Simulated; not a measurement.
# Calculations on RbAcSe2

## 1. Relaxation

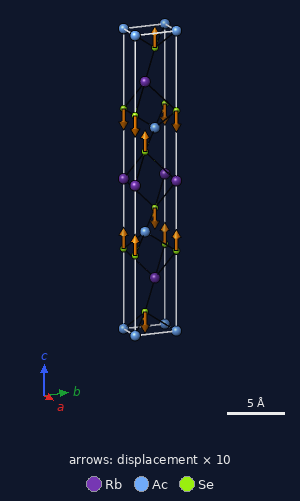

A relaxation of a crystal of RbAcSe₂ (built on the NaFeO2 type) (coarse preliminary run). The starting structure is drawn; orange arrows show the displacements, 10 times their true length.

Style: ball-and-stick. Shown: the conventional cell (3 times the calculation's cell), slightly off an axis. Lengths and directions refer to the drawn axes.

Method: DFT PBEsol, scalar-relativistic, plane waves, PAW.

Input
```yaml
crystal:
  lattice:
    - [2.4494272937, 1.4141775074, 8.8923557724]
    - [-2.4494272937, 1.4141775074, 8.8923557724]
    - [0.0, -2.8283550148, 8.8923557724]
  atoms:
    - { symbol: Rb, position: [0.5, 0.5, 0.5] }
    - { symbol: Ac, position: [0.0, 0.0, 0.0] }
    - { symbol: Se, position: [0.2667, 0.2667, 0.2667] }
    - { symbol: Se, position: [0.7333, 0.7333, 0.7333] }
basis:
  ecutwfc: 600
  ecutrho_ratio: 5
kpoints:
  mp_grid: { grid: [4, 4, 4] }
hamiltonian:
  xc: pbesol
scf:
  occupations: { method: gaussian, width: 0.05 }
output:
  forces: true
  stress: true
  eigenvalues: true
relax:
  f_tol: 0.04
  max_steps: 40
  cell: { stress_tol: 0.4, fix: [volume] }
```

Launched with:
```bash
dft run input.yaml --threads 4 --pin off --max-ram 4096MiB --backend cpu --events-out ev --progress --plain --runs-dir out
```

Describe the change and its energy.

The largest moves, 0.20 Å, are those of Se3 and Se4. Se3 goes along +c. Ac and Rb stay in place. The cell doesn't change. Near-neighbour distances that change, for instance: Rb1–Se3 3.889 → 4.028 Å, Ac2–Se3 3.341 → 3.239 Å. Among the angles between lasting bonds that change: Rb1–Se4–Ac2 168.8° → 163.8°, Se3–Ac2–Se3 94.3° → 98.2°, Se3–Ac2–Se4 85.7° → 81.8°. The space group stays R-3m (No. 166). The energy falls by 33.6 meV per atom in 2 accepted moves (3 points after the start). Largest force component: 0.67 eV/Å at the start, 0.00059 eV/Å at the end. Pressure: −5.64 GPa at the start and −4.47 GPa at the end. The SCF was repeated once at an unchanged geometry on a basis and grid sized afresh for the cell, which shifted the energy by less than 0.05 meV per atom at most.

## 2. Relaxation

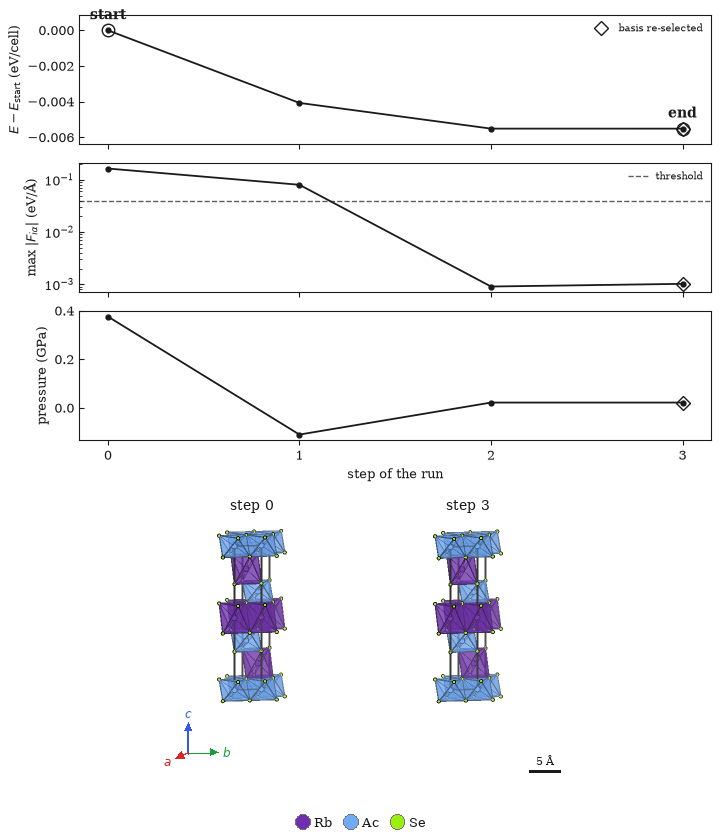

First and last geometry of a relaxation of crystalline RbAcSe₂ (built on the NaFeO2 type) (coarse preliminary run), with the history of the run. The picture is a polyhedral view of the conventional cell (3 times the calculation's cell), seen slightly off an axis. Lengths and directions refer to the drawn axes.

Case: volume 35.271 Å^3/atom.

Method: DFT PBEsol, scalar-relativistic, plane waves, PAW.

The input:
```yaml
crystal:
  lattice:
    - [2.2688729654, 1.3099344173, 7.9117513321]
    - [-2.2688729654, 1.3099344173, 7.9117513321]
    - [0.0, -2.6198688347, 7.9117513321]
  atoms:
    - { symbol: Rb, position: [0.5, 0.5, 0.5] }
    - { symbol: Ac, position: [0.0, 0.0, 0.0] }
    - { symbol: Se, position: [0.2647760378, 0.2647760378, 0.2647760378] }
    - { symbol: Se, position: [0.7352239622, 0.7352239622, 0.7352239622] }
basis:
  ecutwfc: 600
  ecutrho_ratio: 5
kpoints:
  mp_grid: { grid: [4, 4, 4] }
hamiltonian:
  xc: pbesol
scf:
  occupations: { method: gaussian, width: 0.05 }
output:
  forces: true
  stress: true
  eigenvalues: true
relax:
  f_tol: 0.04
  max_steps: 40
  cell: { stress_tol: 0.4, fix: [volume] }
```

Launched with:
```bash
dft run input.yaml --threads 4 --pin off --max-ram 4096MiB --backend cpu --events-out ev --progress --plain --runs-dir out
```

> Did the run converge, and what did it change?

It converged. After 2 accepted moves (3 points after the start) the energy has fallen by 5.5 meV per cell of the calculation. Largest force component: 0.16 eV/Å at the start, 0.001 eV/Å at the end. Pressure: 0.38 GPa at the start and 0.02 GPa at the end. The SCF was repeated once at an unchanged geometry on a basis and grid sized afresh for the cell, which shifted the energy by less than 0.05 meV per cell of the calculation at most. The largest moves relative to the cell, 0.029 Å, are those of Se3 and Se4. Se3 goes along −c. Ac and Rb stay in place. The drawn cell changes at constant volume: a = b 4.538 → 4.549 Å (+0.2 %), c 23.735 → 23.619 Å (−0.5 %). Near-neighbour distances that change, for instance: Rb1–Se3 3.505 → 3.483 Å, Ac2–Se3 3.084 → 3.101 Å. The space group stays R-3m (No. 166). Cost: 22 s on 4 threads of Arm Neoverse N1, with other jobs on the host, peak memory 0.89 GiB.

```
step  E − E(0), meV/atom  largest force component, eV/Å  pressure, GPa                      note
   0                0.00                         0.1639           0.38                          
   1               -1.02                         0.0801          -0.11                          
   2               -1.38                         0.0009           0.02                          
   3               -1.38                         0.0010           0.02  same geometry, new basis
```

## 3. A change

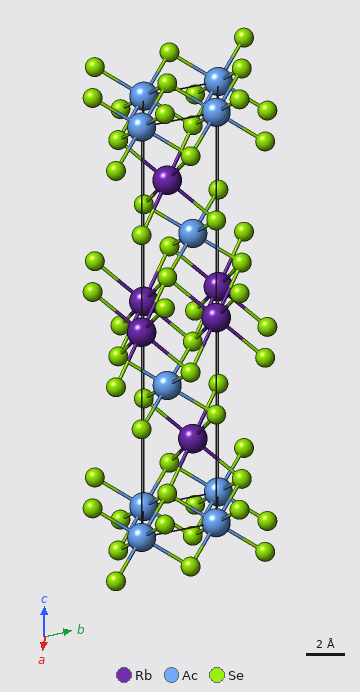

The starting point is crystalline RbAcSe₂ (built on the NaFeO2 type). A ball-and-stick model of the conventional cell (3 times the calculation's cell), seen from a free direction. Lengths and directions refer to the drawn axes.

These are results of an electronic-structure code, DFT PBEsol, scalar-relativistic, plane waves, PAW, not measurements. (plane-wave cutoff 600 eV; k-point mesh 6 × 6 × 6; occupations gaussian; smearing width 0.05 eV; no spin polarisation)

Now this is done to it. The volume is changed by −2.0 %. The cell's shape and the atoms are relaxed at that volume.

> What does the calculation give for the changed structure?

It costs 1.5 meV per atom. The pressure goes from 0.0 to 0.7 GPa. Cell: a = b 4.549 → 4.522 Å (−0.6 %), c 23.619 → 23.419 Å (−0.8 %). Volume −2.0 %. The largest moves relative to the cell, 0.015 Å, are those of Se atoms. Rb and Ac stay in place. Some distances before and after: Rb–Se 3.483 → 3.449 Å, Ac–Se 3.101 → 3.089 Å. The space group stays R-3m (No. 166).
